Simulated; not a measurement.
# Doped leads and a thin layer: GaN/AlN, part 2 of 4

How does the resistance of GaN/AlN depend on the carrier density? The lead is GaN wurtzite(0001) and the layer set into it AlN wurtzite(0001), on a common net of side 3.13 Å (-2.8 % and +0.0 % against typed lattice constants near PBE's). Layer spacings come from each crystal relaxed along the normal on that net, and the joins take bond lengths estimated from both crystals. The first steps treat the bulk crystals alone. LDA has lattice constants of its own, so the true strain differs.

LDA DFT, plane waves, PAW files (the session's first sound run).

So far. Step 3 (Band edges, strain 0, crystal AlN wurtzite(0001)): The searched edges give 4.14 eV, as on the mesh.

### Step 4. Relaxing along the normal, strain -0.028, crystal GaN wurtzite(0001)

System of this step: GaN. It takes space group P6_3mc (No. 186, hexagonal). The conventional cell has a = 3.130 Å, b = 3.130 Å, c = 5.343 Å, α = 90.00°, β = 90.00°, γ = 120.00°. Nearest to Ga lie 4 N at 1.92 to 2.01 Å. Nearest to N lie 4 Ga at 1.92 to 2.01 Å. Farther neighbours and most contacts between anions are not listed.

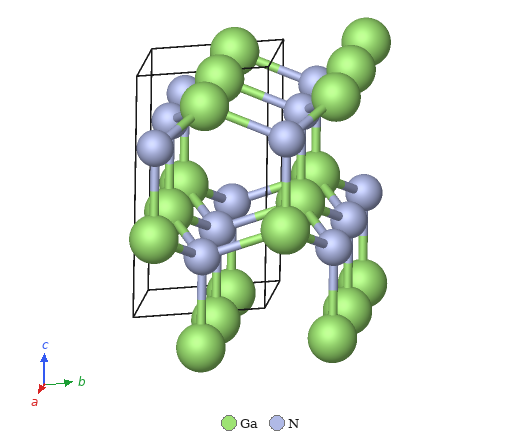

The cell of this step (gallium green, nitrogen light blue). 3×2×1 cells are drawn. Some periodic images of atoms are drawn too.

The crystal is held to the common net and relaxed along the normal.

input.yaml

```yaml
crystal:
  lattice:
    - [3.13, 0.0, 0.0]
    - [-1.565, 2.7106595138, 0.0]
    - [0.0, 0.0, 5.3425217391]
  atoms:
    - { symbol: Ga, position: [0.3333333333, 0.6666666667, 0.0] }
    - { symbol: "N", position: [0.3333333333, 0.6666666667, 0.377] }
    - { symbol: Ga, position: [0.6666666667, 0.3333333333, 0.5] }
    - { symbol: "N", position: [0.6666666667, 0.3333333333, 0.877] }
kpoints:
  mp_grid: { grid: [8, 8, 4] }
scf:
  occupations: { method: fixed }
  max_iter: 120
hamiltonian:
  xc: lda
output: {}
relax:
  f_tol: 0.01
  max_steps: 40
  cell: { fix: [a, b, angles] }
```

Launch:

```sh
$ dft run input.yaml --threads 4 --pin off --max-ram 16384MiB --backend cpu --events-out ev --progress --plain --runs-dir out
```

Numbers of over 12 decimals in the logs are rounded to 6 here.

The log of the run:

```text
[...]
Crystal: 4 atoms, lattice volume = 45.328 Å³
Basis set: ecut = 420 eV, 893 PW (Γ)
Bands: 22, of which v1, the nominal top of the filled ones, is band 18 counted from 1 (17 counted from 0)
Symmetry: 12 space group operations
[...]
k-points: 30 of 256 (time reversal used)
[...]
SCF iter   1: F=—  HF=-8164.119392 eV  |F-HF|=—  |Δ(HF+E_count)|=         —  Δρ=1.35e-2  dr2=7.92e-2  ethr=1.77e-3  ⟨swp⟩=4.5  Hψ=2348  notcnv=0  defer=46
[...]
SCF iter   6: F=-8164.096080 eV  HF=-8164.096080 eV  |F-HF|=2.84e-8  |Δ(HF+E_count)|=   4.65e-7  Δρ=1.11e-5  dr2=5.93e-8  ethr=2.78e-10  ⟨swp⟩=4.6  Hψ=2530  notcnv=0
SCF 1 converged in 6 iterations: F = -8164.096080 eV  dr2 = 5.93e-8
[...]
relax step   1: F+E_penalty+E_count = -8164.09608037 eV  Δ(F+E_penalty+E_count) = +0.000e0 eV  max|allowed force component| = 3.555e-1 eV/Å  Δτ_max = 0.0000 Å  P = -4.146 GPa  Ω = 45.328 Å³  fix = [a, b, alpha, beta, gamma]  reactions: a +1.475, b +1.475 GPa  (6 SCF iters, dr2 threshold 1.00e-7 eV, accepted)
Crystal: 4 atoms, lattice volume = 44.125 Å³
Basis set: ecut = 420 eV, 881 PW (Γ)
[...]
SCF iter   6: F=-8164.172013 eV  HF=-8164.172013 eV  |F-HF|=2.44e-8  |Δ(HF+E_count)|=   2.38e-7  Δρ=1.98e-5  dr2=1.49e-7  ethr=1.11e-9  ⟨swp⟩=3.6  Hψ=2958  notcnv=0
SCF 2 converged in 6 iterations: F = -8164.172013 eV  dr2 = 1.49e-7
relax step   2: F+E_penalty+E_count = -8164.17201256 eV  Δ(F+E_penalty+E_count) = -7.593e-2 eV  max|allowed force component| = 3.363e-1 eV/Å  Δτ_max = 0.0053 Å  P = +0.759 GPa  Ω = 44.125 Å³  energy of the carried Pulay correction = +4.964e-3 eV  fix = [a, b, alpha, beta, gamma]  reactions: a +3.726, b +3.726 GPa  (6 SCF iters, dr2 threshold 4.00e-7 eV, accepted)
Crystal: 4 atoms, lattice volume = 43.632 Å³
Basis set: ecut = 420 eV, 845 PW (Γ)
[...]
SCF iter   6: F=-8164.185873 eV  HF=-8164.185873 eV  |F-HF|=5.50e-9  |Δ(HF+E_count)|=   7.51e-8  Δρ=9.41e-6  dr2=3.59e-8  ethr=1.11e-9  ⟨swp⟩=4.2  Hψ=2405  notcnv=0
SCF 3 converged in 6 iterations: F = -8164.185873 eV  dr2 = 3.59e-8
relax step   3: F+E_penalty+E_count = -8164.18587265 eV  Δ(F+E_penalty+E_count) = -1.386e-2 eV  max|allowed force component| = 1.425e-1 eV/Å  Δτ_max = 0.0046 Å  P = +2.931 GPa  Ω = 43.632 Å³  energy of the carried Pulay correction = +7.038e-3 eV  fix = [a, b, alpha, beta, gamma]  reactions: a +4.145, b +4.145 GPa  (6 SCF iters, dr2 threshold 4.00e-7 eV, accepted)
[...]
relax step   4: F+E_penalty+E_count = -8164.18758876 eV  Δ(F+E_penalty+E_count) = -1.716e-3 eV  max|allowed force component| = 1.296e-2 eV/Å  Δτ_max = 0.0065 Å  P = +2.302 GPa  Ω = 43.747 Å³  energy of the carried Pulay correction = +6.551e-3 eV  fix = [a, b, alpha, beta, gamma]  reactions: a +3.375, b +3.375 GPa  (5 SCF iters, dr2 threshold 4.00e-7 eV, accepted)
[...]
relax step   5: F+E_penalty+E_count = -8164.18751835 eV  Δ(F+E_penalty+E_count) = +7.041e-5 eV  max|allowed force component| = 1.670e-4 eV/Å  Δτ_max = 0.0008 Å  P = +2.179 GPa  Ω = 43.771 Å³  energy of the carried Pulay correction = +6.450e-3 eV  fix = [a, b, alpha, beta, gamma]  reactions: a +3.268, b +3.268 GPa  (4 SCF iters, dr2 threshold 6.25e-8 eV, accepted)
[...]
relax step   6: F+E_penalty+E_count = -8164.18275729 eV  Δ(F+E_penalty+E_count) = +4.761e-3 eV  max|allowed force component| = 8.337e-4 eV/Å  Δτ_max = 0.0000 Å  P = +2.022 GPa  Ω = 43.771 Å³  fix = [a, b, alpha, beta, gamma]  reactions: a +3.173, b +3.173 GPa  stress off target by 2.79e-1 GPa on what of the cell is left free  SCF on the basis re-selected at this cell (its energy is not comparable with the rows above)  (6 SCF iters)
[...]
relax step   7: F+E_penalty+E_count = -8164.18289825 eV  Δ(F+E_penalty+E_count) = -1.410e-4 eV  max|allowed force component| = 1.178e-4 eV/Å  Δτ_max = 0.0002 Å  P = +2.158 GPa  Ω = 43.744 Å³  energy of the carried Pulay correction = +1.173e-4 eV  fix = [a, b, alpha, beta, gamma]  reactions: a +3.238, b +3.238 GPa  (3 SCF iters, dr2 threshold 1.94e-7 eV, accepted)
[...]
SCF iter   5: F=-8164.182793 eV  HF=-8164.182793 eV  |F-HF|=9.09e-13  |Δ(HF+E_count)|=  3.01e-10  Δρ=2.24e-7  dr2=1.69e-11  ethr=1.00e-12  ⟨swp⟩=3.0  Hψ=2947  notcnv=0
SCF 8 converged in 5 iterations: F = -8164.182793 eV  dr2 = 1.69e-11
relax step   8: F+E_penalty+E_count = -8164.18279325 eV  Δ(F+E_penalty+E_count) = +1.050e-4 eV  max|allowed force component| = 6.666e-5 eV/Å  Δτ_max = 0.0000 Å  P = +2.156 GPa  Ω = 43.744 Å³  fix = [a, b, alpha, beta, gamma]  reactions: a +3.237, b +3.237 GPa  stress off target by 4.86e-3 GPa on what of the cell is left free  SCF on the basis re-selected at this cell (its energy is not comparable with the rows above)  (5 SCF iters)
[...]
SCF converged after 5 iterations
Free energy (F): -8164.182793 eV
[...]
Internal energy: -8164.182793 eV  (E = F + TS)
E sigma→0 (E₀):  -8164.182793 eV
Fermi energy:    10.028488 eV
[...]
--- Forces (eV/Å), atoms counted from 1 ---
  atom   1  Ga    -0.00000000    -0.00000000    -0.00006768
  atom   2  N      0.00000000    -0.00000000     0.00006564
  atom   3  Ga    -0.00000000     0.00000000    -0.00006768
  atom   4  N      0.00000000     0.00000000     0.00006564
  max |Σ_I F_I| component: 4.09e-6 eV/Å
--- Stress (GPa, compression-positive) ---
        3.237105      -0.000000       0.000000
       -0.000000       3.237105      -0.000000
        0.000000       0.000000      -0.004864
  P = ⅓ Tr σ = 2.1564 GPa (21.564 kbar)
--- Relaxed structure (6 steps of the walk, 6 accepted, 2 SCFs on fresh bases) ---
[...]
cell:  # Å, volume = 43.7438 Å³
    - [3.130000, 0, 0.0]
    - [-1.565000, 2.710660, 0.0]
    - [0.0, 0.0, 5.155809]
  atoms:
    - { symbol: Ga, position: [0.333333, 0.666667, 0.00120304] }
    - { symbol: N, position: [0.333333, 0.666667, 0.375797] }
    - { symbol: Ga, position: [0.666667, 0.333333, 0.501203] }
    - { symbol: N, position: [0.666667, 0.333333, 0.875797] }
```

It took 4.6 s on 4 threads of Arm Neoverse V2, shared host; peak memory 0.35 GiB.

Relaxation path:

| step | energy less that of the first step (eV) | largest force component (eV/Å) | pressure (GPa) | volume (Å³) |
| --- | --- | --- | --- | --- |
| 1 | 0.0000 | 0.3555 | -4.15 | 45.33 |
| 2 | -0.0759 | 0.3363 | 0.76 | 44.13 |
| 3 | -0.0898 | 0.1425 | 2.93 | 43.63 |
| 4 | -0.0915 | 0.0130 | 2.30 | 43.75 |
| 5 | -0.0914 | 0.0002 | 2.18 | 43.77 |
| 6* | -0.0867 | 0.0008 | 2.02 | 43.77 |
| 7 | -0.0868 | 0.0001 | 2.16 | 43.74 |
| 8* | -0.0867 | 0.0001 | 2.16 | 43.74 |

Relaxation steps marked * repeat the geometry before them on a plane-wave basis chosen anew for their cell, so energy and pressure can jump there.

The run keeps the 12 symmetry operations that it works with, so distortions that break them were not tested.

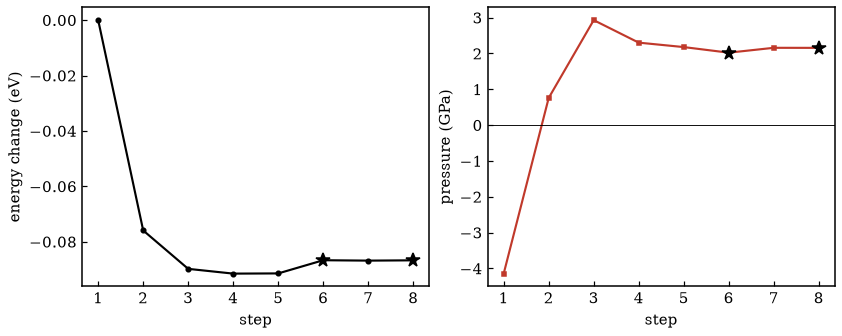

Energy and pressure along the relaxation. Stars mark steps on a basis chosen anew.

| conventional cell, symmetrised | before | after | change |
| --- | --- | --- | --- |
| a (Å) | 3.130 | 3.130 | -0.0 % |
| b (Å) | 3.130 | 3.130 | -0.0 % |
| c (Å) | 5.343 | 5.156 | -3.5 % |
| volume (Å³/atom) | 11.33 | 10.94 | -3.5 % |

The relaxed structure:

```cif
data_structure
_symmetry_space_group_name_H-M 'P 1'
_symmetry_Int_Tables_number 1
_cell_length_a 3.1300
_cell_length_b 3.1300
_cell_length_c 5.1558
_cell_angle_alpha 90.000
_cell_angle_beta 90.000
_cell_angle_gamma 120.000
_cell_volume 43.74
loop_
_atom_site_label
_atom_site_type_symbol
_atom_site_fract_x
_atom_site_fract_y
_atom_site_fract_z
_atom_site_occupancy
Ga1 Ga 0.33333 0.66667 0.00120 1
N2 N 0.33333 0.66667 0.37580 1
Ga3 Ga 0.66667 0.33333 0.50120 1
N4 N 0.66667 0.33333 0.87580 1
```

This step gave:

| Quantity | Value |
| --- | --- |
| free energy | -8164.1828 eV |
| Fermi energy | 10.03 eV |
| pressure | 2.156 GPa |

The relaxation ends with a largest force component of 6.7e-5 eV/Å.

### Step 5. The bulk crystal and its band edges, strain -0.028, crystal GaN wurtzite(0001)

The band edges of the next crystal.

input.yaml

```yaml
crystal:
  lattice:
    - [3.13, 0.0, 0.0]
    - [-1.565, 2.7106595138, 0.0]
    - [0.0, 0.0, 5.1558093412]
  atoms:
    - { symbol: Ga, position: [0.3333333333, 0.6666666667, 0.0012030439] }
    - { symbol: "N", position: [0.3333333333, 0.6666666667, 0.3757969561] }
    - { symbol: Ga, position: [0.6666666667, 0.3333333333, 0.5012030439] }
    - { symbol: "N", position: [0.6666666667, 0.3333333333, 0.8757969561] }
kpoints:
  mp_grid: { grid: [12, 12, 6] }
  band_path: { path: [VBM, CBM], npoints: 24 }
scf:
  occupations: { method: fixed }
  max_iter: 120
hamiltonian:
  xc: lda
output:
  eigenvalues: true
checkpoint:
  write: GaN.run
  compress: false
  write_wavefunctions: false
```

The log of the run:

```text
[...]
Crystal: 4 atoms, lattice volume = 43.744 Å³
Basis set: ecut = 420 eV, 845 PW (Γ)
Bands: 22, of which v1, the nominal top of the filled ones, is band 18 counted from 1 (17 counted from 0)
Symmetry: 12 space group operations
[...]
k-points: 76 of 864 (time reversal used)
[...]
SCF iter   1: F=—  HF=-8164.205648 eV  |F-HF|=—  |Δ(HF+E_count)|=         —  Δρ=1.35e-2  dr2=7.45e-2  ethr=1.77e-3  ⟨swp⟩=4.5  Hψ=6007  notcnv=0  defer=93
[...]
SCF iter   7: F=-8164.183252 eV  HF=-8164.183252 eV  |F-HF|=3.85e-10  |Δ(HF+E_count)|=   1.19e-8  Δρ=3.20e-6  dr2=5.06e-9  ethr=2.78e-10  ⟨swp⟩=4.3  Hψ=5254  notcnv=0
SCF 1 converged in 7 iterations: F = -8164.183252 eV  dr2 = 5.06e-9
[...]
SCF converged after 7 iterations
Free energy (F): -8164.183252 eV
[...]
Internal energy: -8164.183252 eV  (E = F + TS)
E sigma→0 (E₀):  -8164.183252 eV
Fermi energy:    10.028194 eV
[...]
--- Band table (eV; the first three rows and the last of 76) ---
  k-point 0: bands = [... 14 lower, 8.9583, 9.9062, 10.0282, 10.0282, 12.1847, 14.5659, 19.1969, 20.0684]
  k-point 1: bands = [... 14 lower, 9.0268, 9.1085, 9.9527, 9.9527, 12.8346, 14.6138, 19.0100, 20.0299]
  k-point 2: bands = [... 14 lower, 9.2154, 9.2154, 9.7504, 9.7504, 13.8292, 14.6826, 18.6204, 19.0280]
  k-point 75: bands = [... 14 lower, 5.5358, 5.5358, 8.3652, 8.3652, 16.4822, 16.4822, 17.2325, 17.2325]
```

Wall time 2.8 s (4 threads); peak memory 0.38 GiB.

This step gave:

- free energy: -8164.1833 eV
- gap on the k-mesh: 2.157 eV
- gap on path: 2.157 eV, by band count; negative where bands overlap

Levels at VBM (eV): -7.50, -1.07, -1.07, -0.12, 0.00, 0.00, 2.16, 4.54.

The searched edges give 2.16 eV, as on the mesh.

(Continued in part 3 of 4.)

[Logs are printed without paths, hosts, clocks, repeated set-up lines and the standing remarks that a program may print on its own settings, such as how far it seeks lower states.]

[Hosts, paths, dates, database ids (printed as entryN), source tags and the programs' standing remarks are cut or masked in the printed files.]
